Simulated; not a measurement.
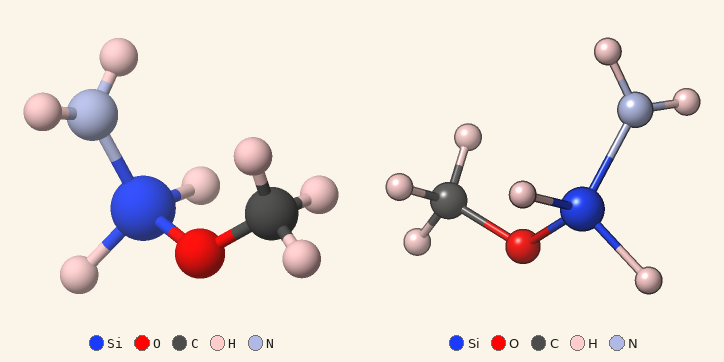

Both panels show the same species.

The geometry was computed by an optimisation with PBE0-D4/def2-TZVP.

Count the atoms of each element.

CH₇NOSi, 11 atoms: 1 carbon, 7 hydrogen, 1 nitrogen, 1 oxygen and 1 silicon.

Which point group does it belong to?

C1.

How many bonds of each kind are drawn?

3 C–H, 2 Si–H, 2 N–H, 1 O–Si, 1 C–O, 1 N–Si. Sticks follow a distance rule.

Cost: the PBE0-D4/def2-TZVP relaxation behind this (11 atoms in its input) took 18 s (wall time) on 4 threads of Arm Neoverse V2. The host was shared, so the time is rough. The program was a development build.
